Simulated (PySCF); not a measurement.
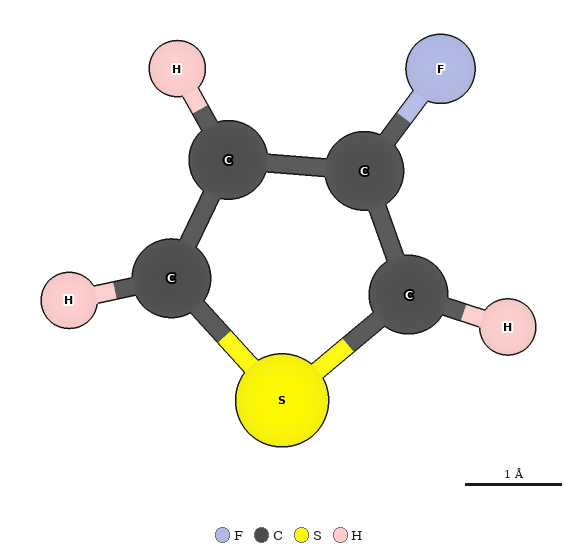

*The structure (ball-and-stick view, seen on its broad side).*

# C4H3FS: NMR shielding calculation

- system: C4H3FS, SMILES Fc1ccsc1
- method: GIAO WP04/pcSseg-1 NMR shielding, non-relativistic, IEF-PCM chloroform (PySCF 2.14.0)

The geometry comes from this level: PBE0-D3(BJ)/def2-SVP. It belongs to a series of runs on one base structure; here: solvent chloroform. Figures and captions count atoms from 1; the log counts them from 0 in places.

Log
```
coarse grid: 8920 points
cycle   1  E = -661.3178739882  dE =  9.905e-01  |g| = 7.383e-01  |ddm| = 3.098e+00
cycle   2  E = -661.2457349457  dE =  7.214e-02  |g| = 9.941e-01  |ddm| = 1.279e+00
cycle   3  E = -661.4067123679  dE = -1.610e-01  |g| = 1.129e-01  |ddm| = 8.083e-01
cycle   4  E = -661.4088004012  dE = -2.088e-03  |g| = 3.576e-02  |ddm| = 1.134e-01
cycle   5  E = -661.4090399419  dE = -2.395e-04  |g| = 1.704e-02  |ddm| = 3.994e-02
cycle   6  E = -661.4091081967  dE = -6.825e-05  |g| = 4.903e-03  |ddm| = 1.699e-02
cycle   7  E = -661.4091139520  dE = -5.755e-06  |g| = 1.692e-03  |ddm| = 5.204e-03
final grid: 84304 points
cycle   8  E = -661.4702724776  dE = -2.938e-05  |g| = 7.995e-03  |ddm| = 2.938e-02
cycle   9  E = -661.4702438780  dE =  2.860e-05  |g| = 1.349e-02  |ddm| = 1.756e-02
cycle  10  E = -661.4702877259  dE = -4.385e-05  |g| = 1.052e-03  |ddm| = 1.189e-02
cycle  11  E = -661.4702879689  dE = -2.430e-07  |g| = 4.487e-04  |ddm| = 1.142e-03
cycle  12  E = -661.4702880194  dE = -5.052e-08  |g| = 9.690e-05  |ddm| = 4.246e-04
cycle  13  E = -661.4702880208  dE = -1.403e-09  |g| = 4.391e-05  |ddm| = 9.180e-05
cycle  14  E = -661.4702880212  dE = -3.965e-10  |g| = 1.196e-05  |ddm| = 3.839e-05
```

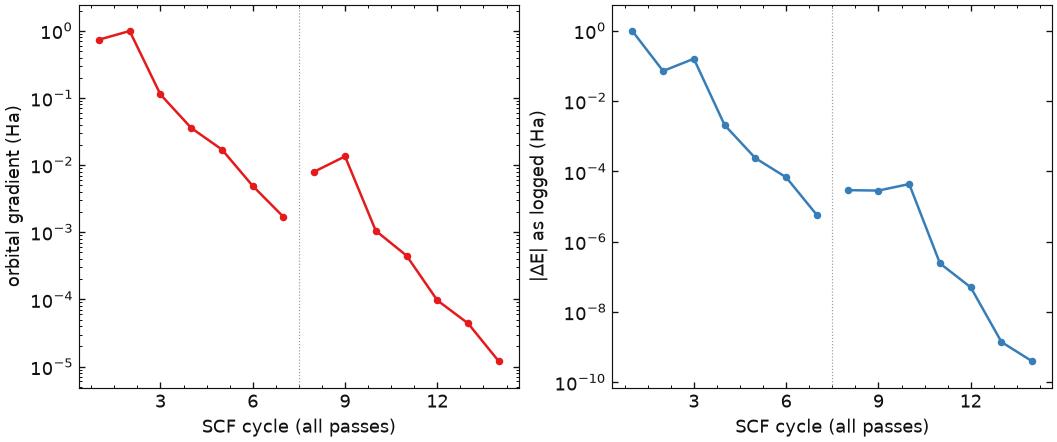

*Convergence of the self-consistent field: orbital gradient and size of the energy change against the SCF cycle. The dotted line marks the change from a coarse to the final integration grid.*

The first 7 cycles use a coarse grid, the final grid takes over at cycle 8, and the field converges after 14 cycles in all.

```
converged SCF energy = -661.4702880212

GIAO shielding tensors (ppm)
atom      isotropic    diamagn.    paramagn.     s11        s22        s33       span
  0 F      313.502     476.814    -163.312    212.798    320.285    407.423    194.625
  1 C        5.592     251.321    -245.728    -60.811     26.651     50.937    111.748
  2 C       49.275     255.321    -206.046    -28.600     35.208    141.219    169.819
  3 C       36.739     259.555    -222.815    -58.056     26.988    141.286    199.341
  4 S      270.500    1059.364    -788.863    117.210    306.329    387.962    270.752
  5 C       56.874     262.177    -205.303    -13.977     46.399    138.201    152.177
  6 H       24.728      30.589      -5.861     21.808     25.290     27.087      5.279
  7 H       24.470      30.143      -5.673     21.793     24.536     27.081      5.288
  8 H       24.872      29.726      -4.854     21.706     25.774     27.136      5.431
```

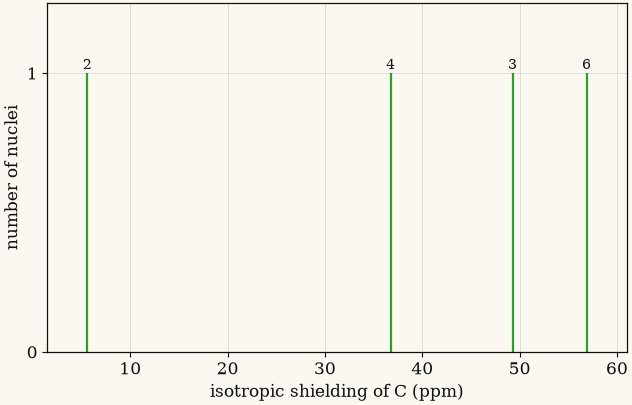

*Isotropic shieldings of the carbon nuclei in this fixed geometry, labelled by atom number; shielding grows to the right, so chemical shift grows to the left.*

The least shielded is C2 (5.6 ppm), the most shielded C6 (56.9 ppm).

This output came from the following input.

The input
```
{"job": {"kind": "nmr", "xc": "WP04", "basis": "pcSseg-1", "solvent": "chloroform", "pop": false}, "charge": 0, "multiplicity": 1}
F     -1.792625    -1.404624     0.350164
C     -0.893132    -0.459339     0.109475
C      0.502813    -0.726211     0.108247
C      1.220452     0.407187    -0.163910
S      0.205879     1.769166    -0.414130
C     -1.216899     0.843349    -0.156427
H      0.932484    -1.709009     0.300620
H      2.302040     0.513901    -0.231663
H     -2.209729     1.284429    -0.209612
```

The first line tells a small driver script what to run in PySCF; the rest is the geometry in Å.

Run as:
```bash
OMP_NUM_THREADS=1 python <driver script> task.json out
```

Summary

- outcome: converged
- total energy: −661.470288 hartree
- HOMO: −8.10 eV
- LUMO: −2.73 eV
- dipole moment: 1.63 D
- isotropic shielding, F: 313.5 ppm
- isotropic shielding, C: 5.6 to 56.9 ppm
- isotropic shielding, S: 270.5 ppm
- isotropic shielding, H: 24.5 to 24.9 ppm
- hardware: 1 CPU thread, shared host
- wall time: 22 s
- peak memory: 0.65 GiB
